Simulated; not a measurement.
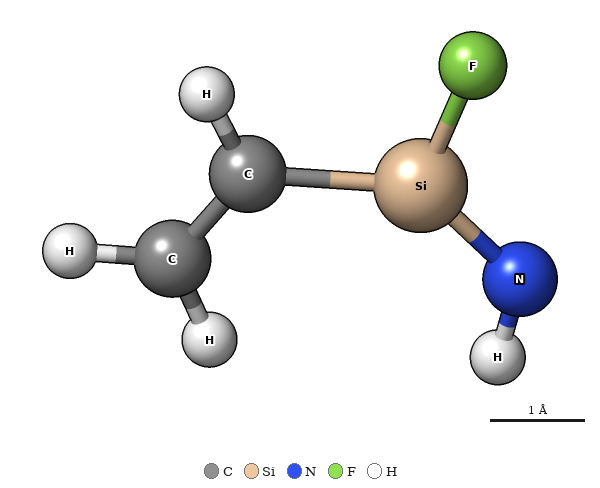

The structure (ball-and-stick view, seen at a tilt).

**Single-point calculation of C2H4FNSi**

- system: C2H4FNSi
- method: RPA (PBE)/def2-SVP, RKS

The geometry was optimised with B3LYP/def2-SVP.

The input:
```yaml
crystal:
  periodic: [false, false, false]
  atoms:
    - {symbol: C, position_ang: [-0.867977, 1.205919, -1.020640]}
    - {symbol: C, position_ang: [-0.738750, -0.127991, -0.952102]}
    - {symbol: Si, position_ang: [0.249977, -0.961786, 0.371151]}
    - {symbol: "N", position_ang: [1.113680, -0.504715, 1.624556]}
    - {symbol: F, position_ang: [0.132782, -2.545864, 0.072777]}
    - {symbol: H, position_ang: [-1.456282, 1.690648, -1.807416]}
    - {symbol: H, position_ang: [-0.389574, 1.872092, -0.293499]}
    - {symbol: H, position_ang: [-1.232161, -0.758897, -1.701791]}
    - {symbol: H, position_ang: [1.255004, 0.461893, 1.903863]}
basis:
  gaussian: {orbitals: def2-SVP}
hamiltonian: {xc: {name: PBE}}
correlation: {method: rpa, frozen_orbitals: {C: 1, F: 1, H: 0, "N": 1, Si: 5}}
```

Machine: 1 thread of Arm Neoverse V1, 24 GiB of memory available, shared host.

Command:
```bash
dft run input.yaml --threads 1 --pin off --max-ram 3480MiB --events-out events.jsonl --progress --plain --runs-dir runs
```

Output:
```
Functional definition: PBE
  name "PBE"
  parameter kappa = 0.804
  parameter beta = 0.06672455060314922
  exchange = pbe_x(kappa = kappa, mu = beta*pi^2/3)
  correlation = pbe_c(beta = beta)
937 factors; integrals over basis functions are off by at most 1.5e-3 eV
mean field evaluation 1: about -14188.0594 eV, gradient 8.6e1 eV
mean field evaluation 2: about -14188.0497 eV, gradient 8.6e1 eV
mean field evaluation 4: about -14196.2284 eV, gradient 5.8e1 eV
mean field evaluation 8: about -14205.1305 eV, gradient 1.4e0 eV
mean field evaluation 16: about -14205.1326 eV, gradient 2.7e-4 eV
mean field evaluation 32: about -14180.9677 eV, gradient 6.2e1 eV
mean field -14205.13261352 eV, -522.0289949621 hartree, gradient 5.3e-6 eV, S^2 0.000000; 1 other end points of the search recorded, 0 dependent functions left out
9 core orbitals not correlated: weight in the atoms' cores, before any rotation towards them, 1.000 or more for the frozen orbitals, at most 0.000 for the correlated occupied ones
reference -14165.25461607 eV, -520.5635055861 hartree; 14, 14 occupied and 71, 71 virtual orbitals, 937 factors
Total energy: -14195.41996727 eV, -521.6720617958 hartree
```

Results in brief:

| quantity | value |
| --- | --- |
| outcome | converged |
| total energy | −521.672062 hartree |
| SCF energy | −522.028996 hartree |
| correlation energy | −1.108556 hartree |
| basis functions | 94 |
| SCF solution under orbital rotations | stable |
| wall time | 6 s |
| peak memory | 0.15 GiB |
